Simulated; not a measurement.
# As5S: a trial structure relaxed

Aim: relax a trial structure of As5S and see where it ends.

Method: DFT PBE, scalar-relativistic, plane waves, PAW.

**1. The system as given**

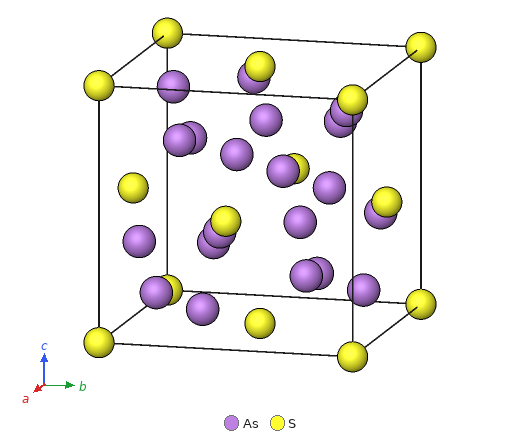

Start, viewed slightly off an axis; arsenic purple, sulfur yellow. Atoms on the faces are drawn again on the opposite ones. The cell drawn here is the conventional one.

Coordinates:

```cif
data_structure
_symmetry_space_group_name_H-M 'F-43m'
_symmetry_Int_Tables_number 216
_cell_length_a 8.3149
_cell_length_b 8.3149
_cell_length_c 8.3149
_cell_angle_alpha 90.000
_cell_angle_beta 90.000
_cell_angle_gamma 90.000
_cell_volume 574.87
loop_
_atom_site_label
_atom_site_type_symbol
_atom_site_symmetry_multiplicity
_atom_site_Wyckoff_symbol
_atom_site_fract_x
_atom_site_fract_y
_atom_site_fract_z
_atom_site_occupancy
As1 As 16 e 0.62500 0.12500 0.12500 1
As2 As 4 c 0.25000 0.25000 0.25000 1
S1 S 4 a 0.00000 0.00000 0.00000 1
```

A structure generator made this guess: species swapped into a database cell of Be5Au (F-43m, No. 216), with As on the Be sites and S on the Au sites. Lengths come from tabulated atomic sizes and are only a guess.

**2. The guess as it stands, on a coarse mesh**

The input, input.yaml:

```yaml
crystal:
  lattice:
    - [0.0, 4.15744741, 4.15744741]
    - [4.15744741, 0.0, 4.15744741]
    - [4.15744741, 4.15744741, 0.0]
  atoms:
    - { symbol: As, position: [0.375, 0.375, 0.875] }
    - { symbol: As, position: [0.375, 0.875, 0.375] }
    - { symbol: As, position: [0.875, 0.375, 0.375] }
    - { symbol: As, position: [0.375, 0.375, 0.375] }
    - { symbol: As, position: [0.75, 0.75, 0.75] }
    - { symbol: S, position: [0.0, 0.0, 0.0] }
basis:
  ecutwfc: 420
kpoints:
  mp_grid: { grid: [4, 4, 4] }
hamiltonian:
  xc: pbe
scf:
  occupations: { method: gaussian, width: 0.1 }
  lower_state_search: "off"
output:
  forces: true
  stress: true
  eigenvalues: true
```

On the command line:

```
> dft run input.yaml --threads 1 --pin off --max-ram 2560MiB --backend cpu --events-out ev --progress --plain --runs-dir out
```

Log (excerpt; [...] marks lines left out):

```text
[...]
SCF converged after 7 iterations
Free energy (F): -25177.673690 eV
[...]
E sigma→0 (E₀):  -25177.650962 eV
Entropy (-TS):   -0.045457 eV (-7.576 meV/atom)
Fermi energy:    7.944566 eV
[...]
--- Forces (eV/Å), atoms counted from 1 ---
  atom   1  As     0.06886898     0.06886898    -0.06886898
  atom   2  As     0.06886898    -0.06886898     0.06886898
  atom   3  As    -0.06886898     0.06886898     0.06886898
  atom   4  As    -0.06886898    -0.06886898    -0.06886898
  atom   5  As     0.00000000    -0.00000000    -0.00000000
  atom   6  S     -0.00000000    -0.00000000    -0.00000000
[...]
--- Stress (GPa, compression-positive) ---
       -9.282194       0.000000       0.000000
        0.000000      -9.282194      -0.000000
        0.000000      -0.000000      -9.282194
  P = ⅓ Tr σ = -9.2822 GPa (-92.822 kbar)
--- Band table (eV; the first three rows and the last of 8) ---
[...]
```

It took 6.8 s on 1 thread of AMD EPYC (Zen 3), shared host; peak memory 0.37 GiB.

The probe gives pressure -9.3 GPa, largest force 0.12 eV/Å, gap on this mesh none (metal). A cheap, loose relaxation comes first.

[end of part 1 of 3]
